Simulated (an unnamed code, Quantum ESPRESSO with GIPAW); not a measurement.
# Telling kinds of boron apart in K₆B₈O₁₅ glass

Borate glass of composition K₆B₈O₁₅, as a cell of 29 atoms that classical molecular dynamics quenched from the melt and PBE relaxed. Each point is one B atom, with its shielding from a GIPAW calculation (PBE, Quantum ESPRESSO), turned into a shift against BF₃·OEt₂ by a line through measured crystals, and its coupling from the field gradient by the unnamed code. The number in square brackets counts the bonded anions.

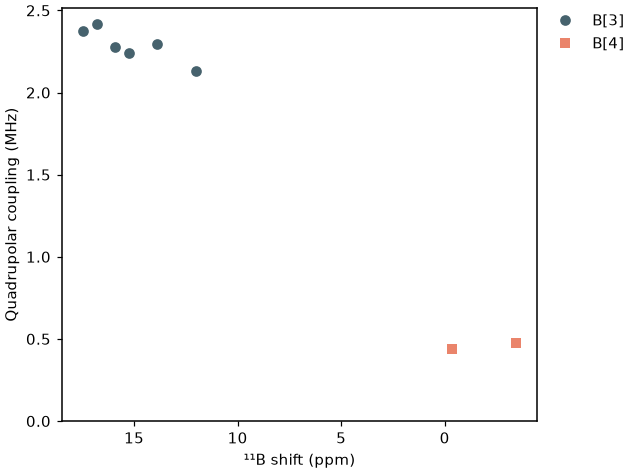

B[3] averages 15.2 ppm and B[4] −1.9 ppm. The two don't overlap on this axis. The coupling parts them too: 2.3 MHz on average for the first, 0.5 MHz for the second. Three bonds in a plane make a far less symmetric field than a tetrahedron. Real glasses cool far more slowly; the model shows how kinds of atom differ, and its counts of them shouldn't be taken over.

Measured cost of this study's runs, whether or not they are used above (PBE, K6B8O15, 29 atoms, k-mesh 2×2×2), on shared hosts:

| program | run | cutoff | hardware | wall time |
| --- | --- | --- | --- | --- |
| unnamed code | cell relaxation | 420 eV | 4 threads of Arm Neoverse V1 | 4.1 min |
| unnamed code | SCF and fields at the nuclei | 420 eV | 4 threads of Arm Neoverse V1 | 13 s |

Each time is that of one step. Some steps read the files of earlier runs, which need not all be listed here.

[This study's Quantum ESPRESSO runs used a patched development version (8.0dev).]
